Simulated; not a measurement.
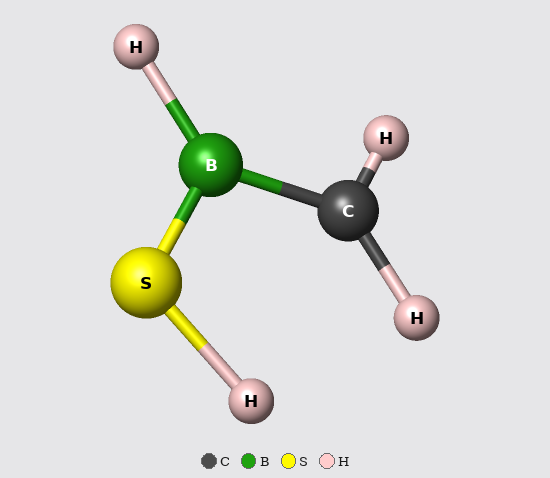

The structure as it stands in the input.

The calculation was set up as follows.

```yaml
crystal:
  periodic: [false, false, false]
  atoms:
    - {symbol: C, position_ang: [-0.496247, 0.243512, -0.512144]}
    - {symbol: B, position_ang: [0.097226, 0.306491, 0.693676]}
    - {symbol: S, position_ang: [0.965877, -0.679219, 0.652666]}
    - {symbol: H, position_ang: [-0.434637, -0.403263, -1.481875]}
    - {symbol: H, position_ang: [-1.022146, 0.847746, -0.474640]}
    - {symbol: H, position_ang: [0.024432, 1.020829, 1.755511]}
    - {symbol: H, position_ang: [0.865495, -1.336095, -0.633194]}
basis:
  gaussian: {orbitals: def2-SVP}
magnetization: {spin_polarized: true, initial_magnetization: 1}
hamiltonian: {xc: pbe, dispersion: d4}
relax: {f_tol: 0.03, max_steps: 250}
```

It was started with:

```sh
dft run in.yaml --threads 2 --pin off --events-out ev --progress --plain --max-ram 4352MiB
```

What the program printed (its end):

```
mean field -12600.95590901 eV, -463.0765884215 hartree, gradient 2.2e-5 eV, S^2 0.753689; 1 other end points of the search recorded, 0 dependent functions left out
the calculation of the forces begins
reference -12600.95593753 eV, -463.0765894695 hartree; 16, 15 occupied and 50, 51 virtual orbitals, 749 factors
Total energy: -12601.06637539 eV, -463.0806479859 hartree
Atom 0 at    -0.708206     0.429576    -0.591557 Å, force    -0.007799     0.010676    -0.008355 eV/Å
Atom 1 at     0.130942     0.250690     0.666025 Å, force     0.003866    -0.014855    -0.012274 eV/Å
Atom 2 at     1.385711    -1.033526     0.838619 Å, force     0.000079     0.006525     0.008284 eV/Å
Atom 3 at    -0.618421    -0.215814    -1.484349 Å, force     0.001296     0.003551     0.005028 eV/Å
Atom 4 at    -1.465170     1.227510    -0.686297 Å, force    -0.001300    -0.005527    -0.002119 eV/Å
Atom 5 at     0.020306     0.957897     1.647991 Å, force     0.005496     0.001133     0.009481 eV/Å
Atom 6 at     1.254839    -1.616333    -0.390431 Å, force    -0.001639    -0.001503    -0.000044 eV/Å
Dipole moment:    -0.087978    -0.091542    -0.318346 e Å
```

Cost: the run behind this (7 atoms in its input) took 12 s of wall time on 2 threads of Arm Neoverse V2. The host was shared, and the program was a development build.
